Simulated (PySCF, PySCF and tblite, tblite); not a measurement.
**C8H14Ge: a path driven as rotation about a bond, and NMR exchange**

Aim: the barrier and rate of rotation about a bond in C8H14Ge (`[CH3][Ge]([CH3])([CH3])[CH]1C=CC=C1`), and what it does to NMR lines.

Programs: PySCF 2.14.0 with density-fitted response routines of our own, and tblite 0.8.0. All values are computed, except where a source is named. Atoms count from 0 throughout.

## 1. The molecule as given

23 atoms, charge 0, multiplicity 1; geometry from: force field or distance geometry start.

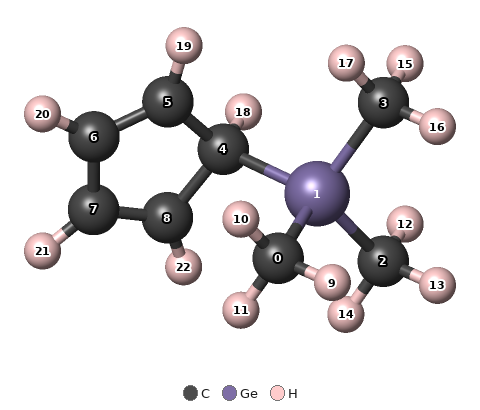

The starting geometry (carbon dark grey, germanium purple, hydrogen pink), atoms numbered.

## 2. GFN2-xTB relaxation, start minimum

Job settings and geometry (Å):

```
{"job": {"xc": "GFN2-xTB", "basis": "xTB", "kind": "relax"}, "charge": 0, "multiplicity": 1}
C     -1.362400     1.427400    -0.379300
Ge    -0.814400    -0.415200    -0.180100
C     -1.115600    -1.383500    -1.827100
C     -1.837000    -1.241200     1.247900
C      1.086500    -0.491800     0.277300
C      1.373500     0.322100     1.485800
C      2.200100     1.320300     1.190600
C      2.531200     1.261900    -0.214000
C      1.901800     0.224000    -0.759200
H     -2.455300     1.460900    -0.624300
H     -1.196300     1.976400     0.567900
H     -0.790600     1.900100    -1.192500
H     -0.798300    -2.430800    -1.706000
H     -2.203300    -1.356600    -2.072900
H     -0.556300    -0.889300    -2.647800
H     -1.510200    -2.299300     1.395900
H     -2.913100    -1.222300     0.999500
H     -1.672400    -0.697300     2.201500
H      1.434800    -1.533800     0.400400
H      0.985000     0.135200     2.482700
H      2.560900     2.058200     1.904000
H      3.173900     1.941800    -0.748600
H      1.972600    -0.040500    -1.791800
```

Run with:

```console
$ OMP_NUM_THREADS=1 python ens_run.py task.json out
```

One launch serves the whole session.

Output:

```text
step      E/eV     max force
  0    -710.84747    1.271
  1    -710.97444    0.816
  2    -711.01730    0.398
  3    -711.03593    0.282
  4    -711.08387    0.394
  5    -711.10132    0.316
  6    -711.11264    0.234
  7    -711.11906    0.190
  8    -711.12375    0.208
  9    -711.12715    0.152
 10    -711.12926    0.103
 11    -711.13063    0.099
 12    -711.13192    0.108
 13    -711.13335    0.123
 14    -711.13457    0.079
 15    -711.13532    0.055
 16    -711.13584    0.056
 17    -711.13644    0.075
 18    -711.13710    0.071
 19    -711.13758    0.041
 20    -711.13785    0.037
 21    -711.13808    0.045
 22    -711.13843    0.073
 23    -711.13895    0.082
 24    -711.13951    0.058
 25    -711.13997    0.042
 26    -711.14037    0.046
 27    -711.14086    0.062
 28    -711.14143    0.065
 29    -711.14199    0.044
 30    -711.14244    0.043
 31    -711.14279    0.045
 32    -711.14307    0.051
 33    -711.14325    0.032
 34    -711.14336    0.021
 35    -711.14345    0.025
 36    -711.14359    0.043
 37    -711.14375    0.052
 38    -711.14393    0.040
 39    -711.14411    0.035
 40    -711.14435    0.048
 41    -711.14468    0.054
 42    -711.14507    0.069
 43    -711.14544    0.054
 44    -711.14576    0.049
 45    -711.14611    0.045
 46    -711.14653    0.061
 47    -711.14694    0.065
 48    -711.14719    0.038
 49    -711.14731    0.020
 50    -711.14737    0.015
 51    -711.14741    0.016
 52    -711.14743    0.008
 53    -711.14744    0.006
 54    -711.14745    0.008
 55    -711.14746    0.012
 56    -711.14748    0.013
 57    -711.14750    0.010
 58    -711.14752    0.010
 59    -711.14754    0.012
 60    -711.14755    0.012
 61    -711.14756    0.012
 62    -711.14758    0.012
 63    -711.14761    0.013
 64    -711.14765    0.022
 65    -711.14769    0.026
 66    -711.14772    0.019
 67    -711.14773    0.009
 68    -711.14774    0.007
 69    -711.14774    0.006
 70    -711.14775    0.005
 71    -711.14775    0.003
 72    -711.14775    0.002
```

Relaxing gained 0.300 eV and moved the atoms by 0.12 Å on average (rms).

## 3. Relaxed scan, rotation

Job settings and geometry (Å):

```
{"job": {"xc": "GFN2-xTB", "basis": "xTB", "coordinate": [["t", [0, 1, 4, 5], 0.1111111111111111], ["t", [0, 1, 4, 8], 0.1111111111111111], ["t", [0, 1, 4, 18], 0.1111111111111111], ["t", [2, 1, 4, 5], 0.1111111111111111], ["t", [2, 1, 4, 8], 0.1111111111111111], ["t", [2, 1, 4, 18], 0.1111111111111111], ["t", [3, 1, 4, 5], 0.1111111111111111], ["t", [3, 1, 4, 8], 0.1111111111111111], ["t", [3, 1, 4, 18], 0.1111111111111111]], "kind": "drive"}, "charge": 0, "multiplicity": 1}
C     -1.282740     1.502852    -0.360572
Ge    -0.794837    -0.410574    -0.165504
C     -1.112601    -1.391088    -1.872476
C     -1.846947    -1.254868     1.303105
C      1.186383    -0.560066     0.298748
C      1.406676     0.258357     1.502755
C      2.090846     1.368378     1.161818
C      2.413869     1.308391    -0.234206
C      1.927477     0.161704    -0.749010
H     -2.335808     1.603061    -0.607037
H     -1.092310     2.040439     0.562757
H     -0.698585     1.966202    -1.149167
H     -0.785363    -2.423919    -1.798042
H     -2.171428    -1.387168    -2.113622
H     -0.576315    -0.919853    -2.690240
H     -1.539736    -2.284039     1.463890
H     -2.904074    -1.251207     1.054559
H     -1.714637    -0.708638     2.231845
H      1.402483    -1.621773     0.394200
H      1.049977    -0.014451     2.480586
H      2.373384     2.176164     1.814833
H      2.969362     2.065399    -0.760637
H      2.030170    -0.196318    -1.758506
```

Output:

```text
point  coordinate     E/eV
  0    -34.800     -711.13555
  1    -49.700     -711.10735
  2    -64.800     -711.07919
  3    -80.000     -711.06862
  4    -95.200     -711.08174
  5   -110.300     -711.10965
  6   -125.200     -711.13566
  7   -140.000     -711.14308
```

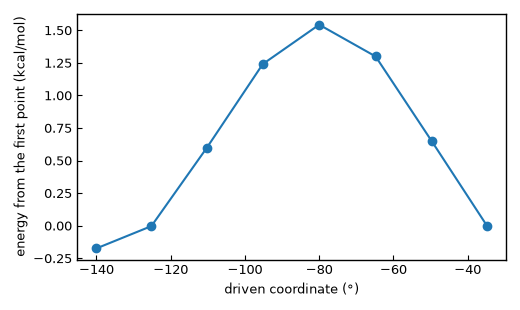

Energy along the scan.

## 4. Nudged elastic band, leg 1

The job, as its differences from that of step 3:

```diff
@@ -1,2 +1,2 @@
-{"job": {"xc": "GFN2-xTB", "basis": "xTB", "coordinate": [["t", [0, 1, 4, 5], 0.1111111111111111], ["t", [0, 1, 4, 8], 0.1111111111111111], ["t", [0, 1, 4, 18], 0.1111111111111111], ["t", [2, 1, 4, 5], 0.1111111111111111], ["t", [2, 1, 4, 8], 0.1111111111111111], ["t", [2, 1, 4, 18], 0.1111111111111111], ["t", [3, 1, 4, 5], 0.1111111111111111], ["t", [3, 1, 4, 8], 0.1111111111111111], ["t", [3, 1, 4, 18], 0.1111111111111111]], "kind": "drive"}, "charge": 0, "multiplicity": 1}
+{"job": {"xc": "GFN2-xTB", "basis": "xTB", "kind": "neb"}, "charge": 0, "multiplicity": 1}
 C     -1.282740     1.502852    -0.360572
```

Output:

```text
image   E - E0 / eV
  0       0.0000
  1       0.0252
  2       0.0701
  3       0.0781
  4       0.0541
  5       0.0150
  6       0.0002
```

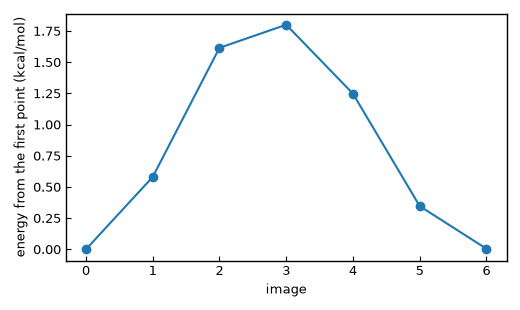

Energy along the band.

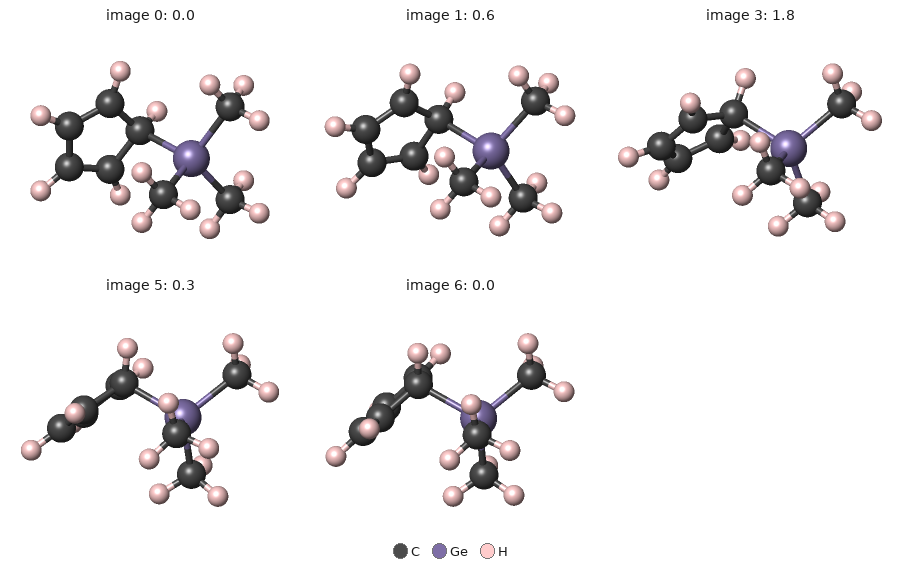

Images along the band, with energies in kcal/mol.

## 5. Saddle search, leg 1

Job settings and geometry (Å):

```
{"job": {"xc": "GFN2-xTB", "basis": "xTB", "kind": "saddle"}, "charge": 0, "multiplicity": 1}
C     -1.709096     1.431494     0.295068
Ge    -0.856088    -0.341009     0.003686
C     -0.851865    -0.731568    -1.946406
C     -1.860539    -1.776795     0.960694
C      1.050857    -0.312227     0.759604
C      1.370513     1.061854     1.192200
C      2.303567     1.579464     0.372768
C      2.694671     0.580047    -0.582242
C      2.002087    -0.549360    -0.343794
H     -2.731799     1.425433    -0.069911
H     -1.720344     1.695317     1.347841
H     -1.157492     2.197463    -0.241633
H     -0.462631    -1.723960    -2.150039
H     -1.865919    -0.677980    -2.332765
H     -0.240422    -0.009516    -2.478301
H     -1.398900    -2.745650     0.791363
H     -2.884161    -1.820277     0.600911
H     -1.883559    -1.592269     2.030520
H      1.067110    -1.055530     1.554319
H      0.902552     1.544230     2.031804
H      2.714415     2.573645     0.415626
H      3.435014     0.735455    -1.348661
H      2.082029    -1.488261    -0.862652
```

Output:

```text
step      E/eV     max force
  0    -711.06967   0.0317
  1    -711.07148   0.1274
  2    -711.07140   0.0301
  3    -711.07204   0.0375
  4    -711.07211   0.0093
  5    -711.07209   0.0045
  6    -711.07215   0.0081
  7    -711.07215   0.0014
lowest wavenumbers (cm-1): -38.7 81.3 117.1 130.6 135.7 136.5
```

Point group Cs; 1 imaginary mode, 39i cm⁻¹, carried by C5, C8, C0, C2. Steps downhill from it reached both ends.

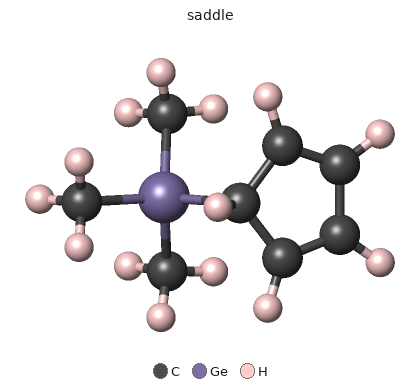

The saddle point.

## 6. Shieldings, start: B3LYP/pcSseg-1

Job settings and geometry (Å):

```
{"job": {"kind": "nmr", "xc": "B3LYP", "basis": "pcSseg-1", "pop": false}, "charge": 0, "multiplicity": 1}
C     -1.282740     1.502852    -0.360572
Ge    -0.794837    -0.410574    -0.165504
C     -1.112601    -1.391088    -1.872476
C     -1.846947    -1.254868     1.303105
C      1.186383    -0.560066     0.298748
C      1.406676     0.258357     1.502755
C      2.090846     1.368378     1.161818
C      2.413869     1.308391    -0.234206
C      1.927477     0.161704    -0.749010
H     -2.335808     1.603061    -0.607037
H     -1.092310     2.040439     0.562757
H     -0.698585     1.966202    -1.149167
H     -0.785363    -2.423919    -1.798042
H     -2.171428    -1.387168    -2.113622
H     -0.576315    -0.919853    -2.690240
H     -1.539736    -2.284039     1.463890
H     -2.904074    -1.251207     1.054559
H     -1.714637    -0.708638     2.231845
H      1.402483    -1.621773     0.394200
H      1.049977    -0.014451     2.480586
H      2.373384     2.176164     1.814833
H      2.969362     2.065399    -0.760637
H      2.030170    -0.196318    -1.758506
```

Output:

```text
coarse grid: 83464 points
cycle   1  E = -2389.9010868384  dE =  2.684e-01  |g| = 1.149e+00  |ddm| = 4.414e+00
cycle   2  E = -2389.7826782358  dE =  1.184e-01  |g| = 1.361e+00  |ddm| = 1.697e+00
cycle   3  E = -2390.0750966538  dE = -2.924e-01  |g| = 1.201e-01  |ddm| = 1.114e+00
cycle   4  E = -2390.0763809756  dE = -1.284e-03  |g| = 8.707e-02  |ddm| = 2.051e-01
cycle   5  E = -2390.0784209826  dE = -2.040e-03  |g| = 1.427e-02  |ddm| = 9.140e-02
cycle   6  E = -2390.0784672349  dE = -4.625e-05  |g| = 4.696e-03  |ddm| = 1.721e-02
cycle   7  E = -2390.0784726961  dE = -5.461e-06  |g| = 8.800e-04  |ddm| = 4.604e-03
final grid: 177912 points
cycle   8  E = -2390.0784692301  dE = -3.579e-08  |g| = 1.126e-03  |ddm| = 4.427e-03
cycle   9  E = -2390.0784688070  dE =  4.231e-07  |g| = 1.711e-03  |ddm| = 2.904e-03
cycle  10  E = -2390.0784695661  dE = -7.591e-07  |g| = 2.393e-04  |ddm| = 1.721e-03
cycle  11  E = -2390.0784695787  dE = -1.264e-08  |g| = 6.072e-05  |ddm| = 2.353e-04
cycle  12  E = -2390.0784695796  dE = -8.940e-10  |g| = 4.552e-06  |ddm| = 6.348e-05
converged SCF energy = -2390.0784695796

GIAO shielding tensors (ppm)
atom      isotropic    diamagn.    paramagn.     s11        s22        s33       span
  0 C      188.824     251.217     -62.393    184.121    185.498    196.853     12.732
  1 Ge    1274.323    2757.526   -1483.202   1249.974   1268.307   1304.688     54.714
  2 C      178.132     250.978     -72.846    169.192    175.013    190.190     20.998
  3 C      178.130     250.979     -72.849    169.195    175.004    190.192     20.997
  4 C      122.874     251.251    -128.376     96.845    124.777    147.001     50.156
  5 C       41.625     255.346    -213.722    -61.927     31.542    155.259    217.186
  6 C       46.056     253.634    -207.578    -52.566     42.793    147.942    200.507
  7 C       46.043     253.636    -207.593    -52.590     42.785    147.933    200.523
  8 C       41.623     255.342    -213.719    -61.938     31.536    155.270    217.208
  9 H       32.347      30.709       1.638     26.946     29.056     41.040     14.093
 10 H       32.067      32.430      -0.362     26.105     31.202     38.895     12.790
 11 H       32.067      32.428      -0.361     26.111     31.191     38.901     12.790
 12 H       31.230      31.373      -0.143     26.778     28.445     38.468     11.690
 13 H       31.486      30.245       1.241     26.498     28.467     39.494     12.995
 14 H       31.457      32.232      -0.775     26.098     29.465     38.809     12.711
 15 H       31.230      31.372      -0.143     26.777     28.444     38.468     11.691
 16 H       31.486      30.245       1.242     26.499     28.467     39.493     12.994
 17 H       31.456      32.229      -0.773     26.097     29.464     38.808     12.711
 18 H       28.205      32.955      -4.751     25.084     25.275     34.255      9.170
 19 H       25.184      33.732      -8.548     22.830     23.820     28.902      6.072
 20 H       25.088      31.631      -6.543     23.401     24.026     27.838      4.437
 21 H       25.088      31.632      -6.544     23.400     24.026     27.838      4.437
 22 H       25.184      33.732      -8.549     22.830     23.820     28.901      6.071
```

Wall time 93 s (1 thread of Arm Neoverse N1, shared host); peak memory 1.2 GiB.

In short: HOMO -5.95 eV, LUMO -0.49 eV; dipole 1.20 D.

[end of part 1 of 2]
